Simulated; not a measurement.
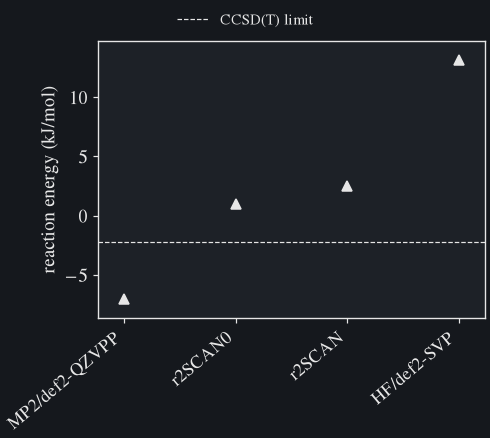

Electronic reaction energy of CH₆BFSi (BC(F)[SiH3]) + H₂O (O) → CH₇BOSi (BC(O)[SiH3]) + HF (F) (SMILES in brackets) at several levels (functionals in def2-TZVPP unless a basis is named), isolated molecules at PBE0-D4 triple-zeta geometries, minima by their frequencies, no zero-point or thermal terms. The line is frozen-core CCSD(T) at the basis limit (MP2 extrapolated from triple and quadruple zeta, plus CCSD(T) less MP2 in a smaller set). The distance of MP2/def2-QZVPP and HF/def2-SVP to the limit includes basis error.

### What do zero-point energy and temperature add?

Zero-point change 1.1 kJ/mol; at 298.15 K and 1 bar the CCSD(T) limit plus thermal terms gives an enthalpy of reaction of −1.5 and a free energy of 2.6 kJ/mol (harmonic PBE0-D4 modes, ideal gas).

### Give the values.

```
         level  kJ/mol  less CCSD(T) limit
MP2/def2-QZVPP    −7.0                −4.8
       r2SCAN0     1.0                 3.2
        r2SCAN     2.5                 4.7
   HF/def2-SVP    13.2                15.4
 CCSD(T) limit    −2.2                 0.0
```
